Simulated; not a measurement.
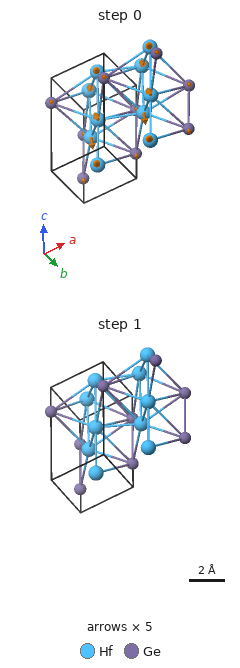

The structure of a crystal of Hf$_{2}$Ge (a generated structure, set up in P1) (coarse preliminary run) before (top) and after (bottom) a relaxation, at one scale. The orange arrows give the displacements (the part carried along by the change of the cell is left out), magnified 5 times.

A ball-and-stick model of the cell of the calculation, repeated 2 × 1 × 1 with one cell outlined, seen from a free direction.

The calculation used DFT PBE, scalar-relativistic, plane waves, PAW. (plane-wave cutoff 420 eV; k-point mesh 6 × 6 × 4; occupations gaussian; smearing width 0.2 eV; no spin polarisation; cell and atoms relaxed; force threshold 0.025 eV/Å; at most 60 steps)

Question: What changed between the two?

Answer: The run was cut off at its time limit before the relaxation converged, so the last structure is only a point on the way. The largest moves relative to the cell, 0.16 Å, are those of Hf atoms. Largest moves by element: Hf 0.16 Å, Ge 0.07 Å. The drawn cell changes as follows: a 4.813 → 4.890 Å (+1.6 %), b 4.908 → 4.840 Å (−1.4 %), c 5.845 → 5.796 Å (−0.8 %), α 91.3° → 92.1°, β 90.3° → 90.1°, γ 118.3° → 121.3°; the volume changes by −3.6 %. Some distances before and after: Hf–Hf 3.087 → 2.758 Å, Hf–Hf 2.982 → 2.679 Å, Hf–Hf 2.575 → 2.873 Å, Hf–Hf 3.017 → 2.754 Å. The space group stays P1 (No. 1). The energy falls by 0.201 eV per cell of the calculation in 1 geometry step. The largest force component goes from 1.5 to 1.6 eV/Å. Pressure: 0.15 GPa at the start and 2.83 GPa at the end.

Cost: the PBE cell relaxation behind this (6 atoms in its input) was stopped at its time limit after 9.7 min of wall time on one thread of AMD EPYC (Zen 3), with a peak memory of 0.77 GiB. Launch command: `dft run input.yaml --threads 1 --pin off --max-ram 2560MiB --backend cpu --events-out ev --progress --plain --runs-dir out`. The host was shared, so the time is rough. The program was a development build.
